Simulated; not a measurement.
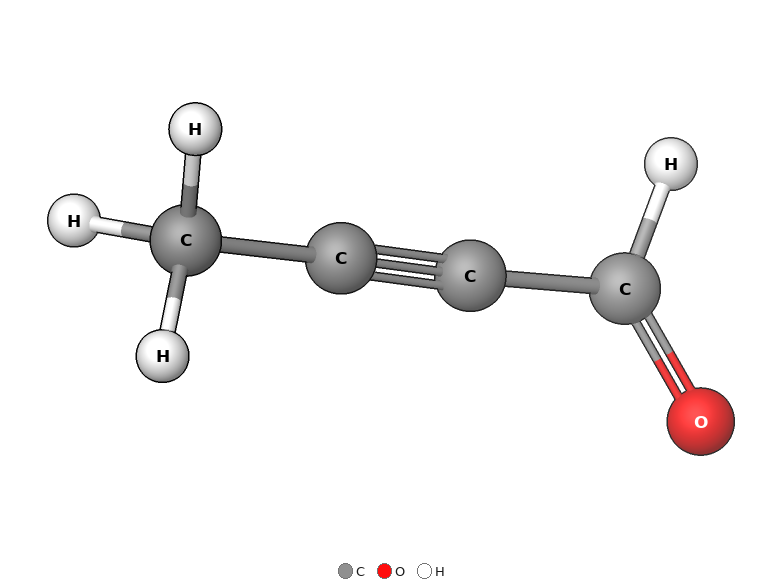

The structure as it stands in the input.

The calculation was set up as follows.

```yaml
crystal:
  periodic: [false, false, false]
  atoms:
    - {symbol: C, position_ang: [-0.794275, -1.511978, -0.616872]}
    - {symbol: C, position_ang: [-0.146294, -0.316164, -0.128398]}
    - {symbol: C, position_ang: [0.410039, 0.676875, 0.268347]}
    - {symbol: C, position_ang: [1.021099, 1.877620, 0.768991]}
    - {symbol: O, position_ang: [2.176090, 2.175415, 0.598872]}
    - {symbol: H, position_ang: [-1.420605, -1.957800, 0.159347]}
    - {symbol: H, position_ang: [-0.059912, -2.252684, -0.940532]}
    - {symbol: H, position_ang: [-1.436154, -1.272382, -1.468650]}
    - {symbol: H, position_ang: [0.338512, 2.534899, 1.341696]}
basis:
  gaussian: {orbitals: "6-31G*"}
hamiltonian: {xc: {name: BLYP}, dispersion: d3bj}
md: {timestep: 2 fs, n_steps: 20, ensemble: nvt_nose_hoover, temperature: 500, initial_velocities: maxwell_boltzmann, seed: 644}
```

Command:

```sh
dft run in.yaml --threads 2 --pin off --events-out ev --progress --plain --max-ram 4352MiB
```

Output (its end):

```
mean field -6255.65172081 eV, -229.8909605066 hartree, gradient 2.4e-5 eV, S^2 0.000000; 1 other end points of the search recorded, 0 dependent functions left out
the calculation of the forces begins
reference -6255.65197961 eV, -229.8909700175 hartree; 18, 18 occupied and 65, 65 virtual orbitals, 963 factors
md step    20: t =    40.00 fs  T =   394.4 K  F+E_penalty+E_count = -6255.95920775 eV  E_kin = 0.356852 eV  conserved = -6255.61844913 eV  (29 SCF iters, 3 dispersion substeps)
Total energy: -6255.95946656 eV, -229.9022699543 hartree
Atom 0 at    -0.776886    -1.483384    -0.709057 Å, force    -0.476324     1.021937    -0.859353 eV/Å
Atom 1 at    -0.181424    -0.335827    -0.026946 Å, force    -0.185861    -0.809514    -0.802580 eV/Å
Atom 2 at     0.417262     0.623683     0.417391 Å, force     0.540391     1.022013     0.186629 eV/Å
Atom 3 at     1.042230     1.880892     0.814263 Å, force    -2.037296    -0.917252     1.144530 eV/Å
Atom 4 at     2.160383     2.203994     0.468800 Å, force     0.676650     0.769038    -0.040448 eV/Å
Atom 5 at    -1.840621    -1.577516    -0.439723 Å, force     0.016114    -0.358927    -0.031755 eV/Å
Atom 6 at    -0.221252    -2.378634    -0.544259 Å, force     0.429512    -1.186408     0.762568 eV/Å
Atom 7 at    -0.698826    -1.402969    -1.826738 Å, force    -0.215597     0.462034     0.464673 eV/Å
Atom 8 at     0.305381     2.445966     1.541233 Å, force     1.252411    -0.002922    -0.824264 eV/Å
Dipole moment:    -0.558759    -0.472775    -0.090044 e Å
```

The calculation finished and met its thresholds.

Timing: the run behind this (9 atoms in its input) took 24 s of wall time on 2 threads of Arm Neoverse V1. The host was shared, and the program was a development build.
